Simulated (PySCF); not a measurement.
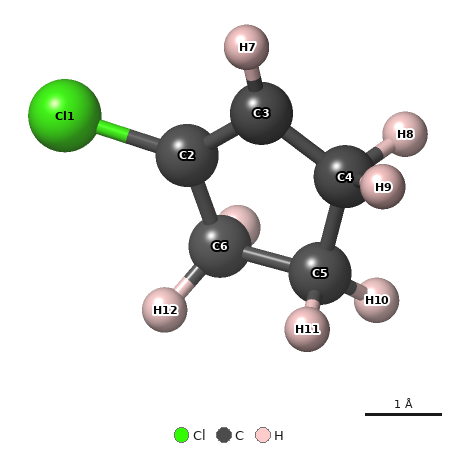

This is the input geometry for a relaxation of C5H7Cl. Style: ball-and-stick. Shown at a tilt.

The start comes from MMFF94s. Its atoms were then displaced at random by about 0.03 Å.

These are results of PBE0-D3(BJ)/def2-SVP geometry optimisation, gas phase (PySCF), not measurements.

```xyz
13

Cl    2.0508    1.9075    1.0030
C     0.7756    0.9123    0.4116
C    -0.3531    1.2721   -0.2973
C    -1.0340    0.0946   -0.5970
C    -0.2141   -1.1053   -0.2905
C     0.8588   -0.5217    0.6738
H    -0.5233    2.2850   -0.5474
H    -1.9842    0.0950    0.0263
H    -1.4411    0.0848   -1.5796
H    -0.7561   -1.9344    0.2140
H     0.2362   -1.4619   -1.1548
H     1.8683   -0.9564    0.4616
H     0.5470   -0.7239    1.6985
```

**What does the optimiser find from here?**

Over 6 geometry steps the energy falls by 65.7 kJ/mol. C4 moves most after the best rigid fit: 0.10 Å. By element the largest moves are C 0.10 Å, H 0.10 Å, Cl 0.06 Å. Among the contacts that change: C3–C4 1.393 → 1.502 Å, C5–H11 1.038 → 1.102 Å, C4–C5 1.485 → 1.541 Å, C2–C3 1.381 → 1.337 Å. Bond angles that change, for instance: C3–C4–C5 111.6° → 103.2°, C4–C3–H7 132.9° → 124.8°, H8–C4–H9 100.8° → 106.1°.

Final geometry:

```xyz
13

Cl    2.0399    1.9631    0.9952
C     0.8151    0.9125    0.3927
C    -0.2633    1.2817   -0.3054
C    -1.1350    0.0900   -0.5825
C    -0.2108   -1.1033   -0.2711
C     0.8527   -0.5580    0.6942
H    -0.5043    2.3085   -0.5846
H    -2.0219    0.1055    0.0792
H    -1.5233    0.0654   -1.6138
H    -0.7486   -1.9763    0.1252
H     0.2857   -1.4200   -1.2022
H     1.8517   -0.9944    0.5395
H     0.5930   -0.7267    1.7556
```

After the run, drawn alike:

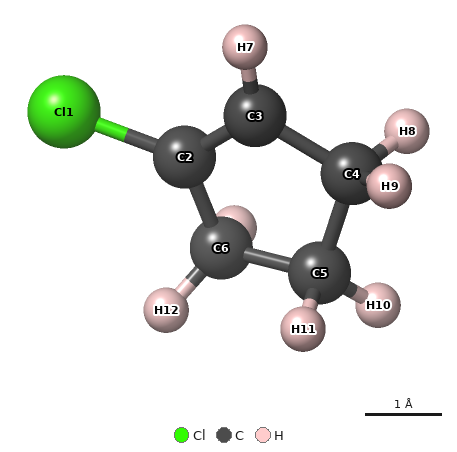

Time and hardware: the PBE0-D3(BJ)/def2-SVP geometry optimisation behind this (13 atoms in its input) took 33 s of wall time on one thread of Arm Neoverse V2, with a peak memory of 0.49 GiB. The host was shared with other jobs, which can slow a run.
